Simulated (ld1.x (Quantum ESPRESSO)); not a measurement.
# A TM potential for Ho, from input to tests

Aim: build the potential from the settings below, then test how well it stands in for the atom: other configurations, scattering, ghost states and the plane-wave cutoff that it needs.

Program: ld1.x (Quantum ESPRESSO) 7.5. Reference atom: LDA (PW92), scalar-relativistic, spherical and spin-unpolarised. All values are calculated.

## (1) The design

Typed settings, in words:

```json
{
  "element": "holmium (Ho, Z = 67)",
  "type": "norm-conserving Troullier–Martins (Kleinman–Bylander form)",
  "frozen core": "[Xe]",
  "valence charge": "13",
  "reference configuration": "4f10 5d1 6s2 6p0",
  "partial waves": "6s (bound): rc 2.95 bohr; 6p (bound, empty): rc 4.00 bohr; 4f (bound): rc 1.05 bohr; 5d (bound): rc 2.40 bohr",
  "local potential": "the d channel",
  "core correction": "not asked for"
}
```

An earlier all-electron run gives the scale for the radii.

All-electron outer shells of the reference configuration (LDA (PW92), scalar-relativistic, ld1.x):

```json
{"shell": "5s", "level (eV)": "-54.54", "outermost node (bohr)": "0.61", "outermost maximum (bohr)": "1.13"}
{"shell": "5p", "level (eV)": "-29.25", "outermost node (bohr)": "0.66", "outermost maximum (bohr)": "1.28"}
{"shell": "4f", "level (eV)": "-9.56", "outermost node (bohr)": "–", "outermost maximum (bohr)": "0.52"}
{"shell": "6s", "level (eV)": "-4.48", "outermost node (bohr)": "1.52", "outermost maximum (bohr)": "3.18"}
{"shell": "5d", "level (eV)": "-2.36", "outermost node (bohr)": "0.74", "outermost maximum (bohr)": "1.91"}
{"shell": "6p", "level (eV)": "-1.39", "outermost node (bohr)": "1.83", "outermost maximum (bohr)": "4.46"}
```

## (2) Generation

Contents of Ho.in:

```
 &input
   title='Ho', zed=67., rel=1, dft='PW', iswitch=3,
   config='[Xe] 4f10 5d1 6s2 6p0',
   nld=4, rlderiv=4.35, eminld=-3.0, emaxld=5.0, deld=0.02
 /
 &inputp
   pseudotype=2, tm=.true., lloc=2,
   nlcc=.false.,
   file_pseudopw='Ho.UPF', file_wfcaegen='ae.wfc', file_wfcncgen='nc.wfc', file_beta='beta', file_chi='chi'
 /
4
6S  1  0   2.00   0.00  2.95  2.95  0.0
6P  2  1   0.00   0.00  4.00  4.00  0.0
4F  4  3  10.00   0.00  1.05  1.05  0.0
5D  3  2   1.00   0.00  2.40  2.40  0.0
 &test
   configts(1)='4f10 5d1 6s2 6p0'
 /
```

Started as:

```bash
$ ld1.x < Ho.in > Ho.out
```

What the program wrote to Ho.out (without the banner and most projector matrices):

```text
     Program LD1 v.7.5
     --------------------------- All-electron run ----------------------------

     Ho
     scalar relativistic calculation

     atomic number is 67.00
     dft =PW   lsd =0 sic =0 latt =0  beta=0.20 tr2=1.0E-14
     Exchange-correlation= PW
                           (   1   4   0   0   0   0   0)
     mesh =1265 r(mesh) =  99.01857 a.u. xmin = -7.00 dx = 0.01250
     1 Ry =  13.60569312 eV, c = 137.03599908

     n l     nl                  e(Ry)          e(Ha)          e(eV)
     1 0     1S 1( 2.00)     -4076.0135     -2038.0068    -55456.9892
     2 0     2S 1( 2.00)      -682.2970      -341.1485     -9283.1234
     2 1     2P 1( 6.00)      -604.7441      -302.3721     -8227.9628
     3 0     3S 1( 2.00)      -152.8064       -76.4032     -2079.0371
     3 1     3P 1( 6.00)      -129.1107       -64.5554     -1756.6407
     4 0     4S 1( 2.00)       -30.5776       -15.2888      -416.0295
     4 1     4P 1( 6.00)       -22.7659       -11.3830      -309.7461
     3 2     3D 1(10.00)       -98.9859       -49.4930     -1346.7718
     5 0     5S 1( 2.00)        -4.0089        -2.0045       -54.5443
     5 1     5P 1( 6.00)        -2.1497        -1.0748       -29.2478
     4 2     4D 1(10.00)       -12.2121        -6.1061      -166.1546
     4 3     4F 1(10.00)        -0.7023        -0.3512        -9.5555
     5 2     5D 1( 1.00)        -0.1738        -0.0869        -2.3651
     6 0     6S 1( 2.00)        -0.3294        -0.1647        -4.4816
     6 1     6P 1( 0.00)        -0.1021        -0.0510        -1.3887

     final scf error:  5.8E-15 reached in  29 iterations

     Etot =  -25216.197515 Ry,  -12608.098757 Ha, -343083.845114 eV

     Ekin =   27267.729693 Ry,   13633.864846 Ha,  370996.362362 eV
     Encl =  -61783.933011 Ry,  -30891.966506 Ha, -840613.232483 eV
     Eh   =    9823.566635 Ry,    4911.783317 Ha,  133656.433005 eV
     Exc  =    -523.560831 Ry,    -261.780415 Ha,   -7123.407997 eV

     normalization and overlap integrals

     s(1S/1S) =  1.000000  <r> =   0.0208  <r2> =    0.0006  r(max) =   0.0132
     s(2S/2S) =  1.000000  <r> =   0.0881  <r2> =    0.0092  r(max) =   0.0749
     s(2P/2P) =  1.000000  <r> =   0.0781  <r2> =    0.0074  r(max) =   0.0605
     s(3S/3S) =  1.000000  <r> =   0.2301  <r2> =    0.0605  r(max) =   0.2113
     s(3P/3P) =  1.000000  <r> =   0.2291  <r2> =    0.0608  r(max) =   0.2086
     s(4S/4S) =  1.000000  <r> =   0.5186  <r2> =    0.3037  r(max) =   0.4821
     s(4P/4P) =  1.000000  <r> =   0.5496  <r2> =    0.3437  r(max) =   0.5068
     s(3D/3D) =  1.000000  <r> =   0.2080  <r2> =    0.0508  r(max) =   0.1687
     s(5S/5S) =  1.000000  <r> =   1.2577  <r2> =    1.7815  r(max) =   1.1278
     s(5P/5P) =  1.000000  <r> =   1.4852  <r2> =    2.5128  r(max) =   1.2780
     s(4D/4D) =  1.000000  <r> =   0.5947  <r2> =    0.4106  r(max) =   0.5196
     s(4F/4F) =  1.000000  <r> =   0.7960  <r2> =    0.8395  r(max) =   0.5196
     s(5D/5D) =  1.000000  <r> =   2.8275  <r2> =   10.0173  r(max) =   1.9066
     s(6S/6S) =  1.000000  <r> =   3.7981  <r2> =   16.4332  r(max) =   3.1829
     s(6P/6P) =  1.000000  <r> =   5.4310  <r2> =   34.0812  r(max) =   4.4607

     ------------------------ End of All-electron run ------------------------

     --------------------- Generating NC pseudopotential ---------------------

      Generating local pot.: lloc=2, matching radius rcloc =   2.4000

      Wfc   6S  rcut= 2.916  Using Troullier-Martins method

      Wfc   6P  rcut= 4.036  Using Troullier-Martins method

      Wfc   4F  rcut= 1.046  Using Troullier-Martins method

     ------------------- End of pseudopotential generation -------------------

     [... the all-electron block is printed once more ...]


     Computing logarithmic derivative in   4.32355
     Computing logarithmic derivative in   4.32355
     Computing the partial wave expansion
     R is outside the sphere for l=    0 j= 0.00
     R is outside the sphere for l=    1 j= 0.00
       no projector for channel:   2
     R is outside the sphere for l=    3 j= 0.00

     ---------------------- Testing the pseudopotential ----------------------

     Ho
     scalar relativistic calculation

     atomic number is 67.00   valence charge is 13.00
     dft =PW   lsd =0 sic =0 latt =0  beta=0.20 tr2=1.0E-14
     mesh =1265 r(mesh) =  99.01857 xmin = -7.00 dx = 0.01250

     n l     nl             e AE (Ry)        e PS (Ry)    De AE-PS (Ry)
     4 3     4F   1(10.00)       -0.70232       -0.70228       -0.00003
     3 2     5D   1( 1.00)       -0.17383       -0.17383       -0.00000
     1 0     6S   1( 2.00)       -0.32939       -0.32939        0.00000
     2 1     6P   1( 0.00)       -0.10207       -0.10207       -0.00000

     eps = 9.5E-15  iter =  8

     Etot =  -25216.197515 Ry,  -12608.098757 Ha, -343083.845114 eV
     Etotps =  -138.650690 Ry,     -69.325345 Ha,   -1886.438737 eV

     Ekin =     379.281830 Ry,     189.640915 Ha,    5160.392180 eV
     Encl =    -323.503549 Ry,    -161.751775 Ha,   -4401.490015 eV
     Ehrt =     137.070017 Ry,      68.535008 Ha,    1864.932585 eV
     Ecxc =     -19.892128 Ry,      -9.946064 Ha,    -270.646195 eV
     Epseu=    -311.606858 Ry,    -155.803429 Ha,   -4239.627291 eV

     ---------------------- End of pseudopotential test ----------------------
```

It took 3.9 s on 1 thread of Neoverse-V1, shared host. This counts the later configuration tests of the new file too.

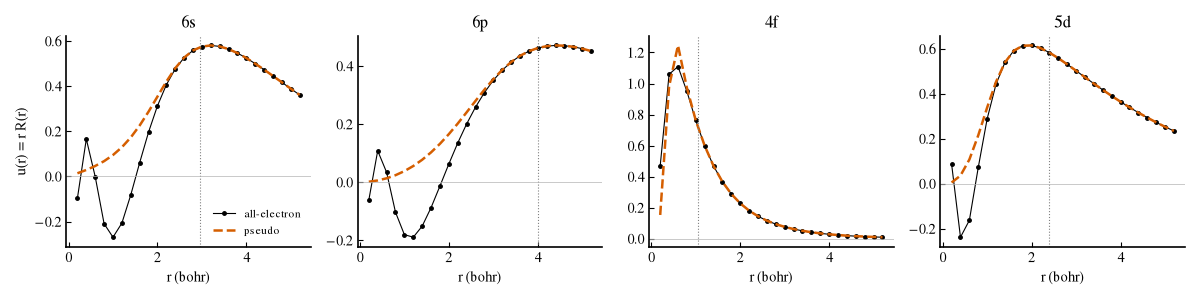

Bound waves of the atom and their pseudo partners (6s, 6p, 4f, 5d), with the matching radii dotted. The curves join 26 sampled radii, too few to resolve the innermost nodes.

[end of part 1 of 2]
